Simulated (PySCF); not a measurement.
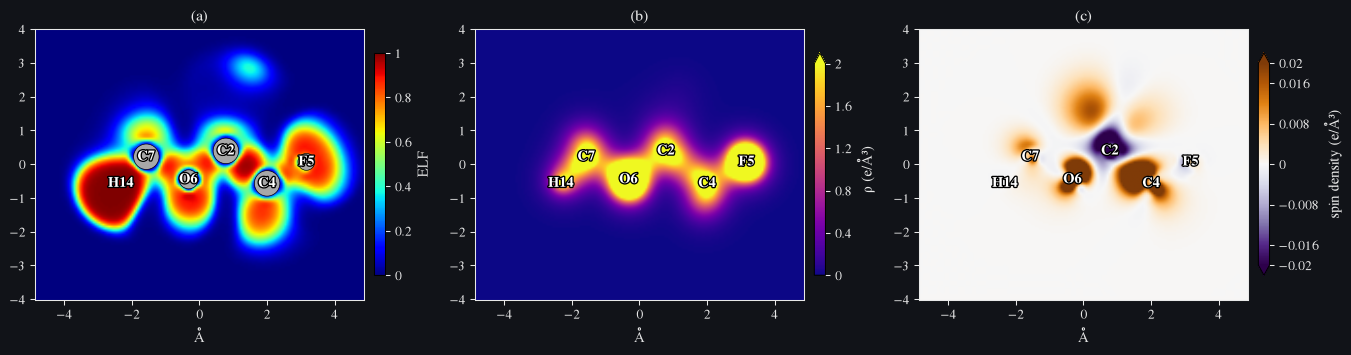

Figure 1: C$_{4}$H$_{7}$F$_{2}$O (SMILES [CH2][C@](F)(CF)OC) (doublet). (a) ELF; (b) total electron density; (c) spin density on the plane of atoms C2, O6 and C7. Grey discs cover the atomic cores in the ELF map.

Geometry: GFN2-xTB.

Computed with UKS B3LYP, pcH-1 on C F H O, non-relativistic, mean-field spin-orbit, GIAO (PySCF).

The calculation's input:

```
{"job": {"kind": "epr", "basis": "pcH-1"}, "charge": 0, "multiplicity": 2}
C     -0.630216     1.134828     0.671711
C     -0.291835     0.076507    -0.295022
F      0.052669     0.670761    -1.511161
C     -1.491847    -0.873202    -0.576897
F     -2.667047    -0.188939    -0.651574
O      0.736562    -0.773739     0.085736
C      1.975508    -0.124264     0.333608
H     -0.922500     2.100331     0.313422
H     -0.745054     0.873310     1.703882
H     -1.566339    -1.593688     0.240632
H     -1.330312    -1.375823    -1.534253
H      2.355200     0.348514    -0.575443
H      1.867590     0.631756     1.116951
H      2.656944    -0.906824     0.656243
```

Launched as:

```sh
OMP_NUM_THREADS=1 python probes_run.py task.json out
```

> Describe what can be read from this map.

The section cuts through C, F, O and H sites.
C–F (1.36 Å): ρ is about 2.2 e/Å³ halfway, with its minimum of 1.7 e/Å³ about 0.5 Å from C; the ELF peaks at about 0.85 between the atoms; a shared but strongly polarised pair.
C–O (1.39 Å): the density is about 2.2 e/Å³ at the midpoint, with its minimum of 2 e/Å³ about 0.5 Å from C; the ELF peaks at about 0.90 between the atoms; a polar covalent bond.
C–H (1.09 Å): ρ is about 2.1 e/Å³ halfway; the ELF climbs to about 1 towards the hydrogen, as it does in any bond to H: a covalent bond by its length.
C–C (1.56 Å): ρ is about 1.7 e/Å³ halfway; the ELF peaks at about 1 between the atoms (localised, covalent bonding).
The ELF also peaks beside O6 and F5, away from the bonds: non-bonding electrons, paired or unpaired.
The unpaired spin (1 electron) lies mostly on C1 (about 0.7), in electrons by Hirshfeld's partition.

Cost: the PySCF run behind this (14 atoms in its input) needed 45 s on one thread of Arm Neoverse V1, with a peak memory of 0.98 GiB. The host was shared with other jobs, which can slow a run.
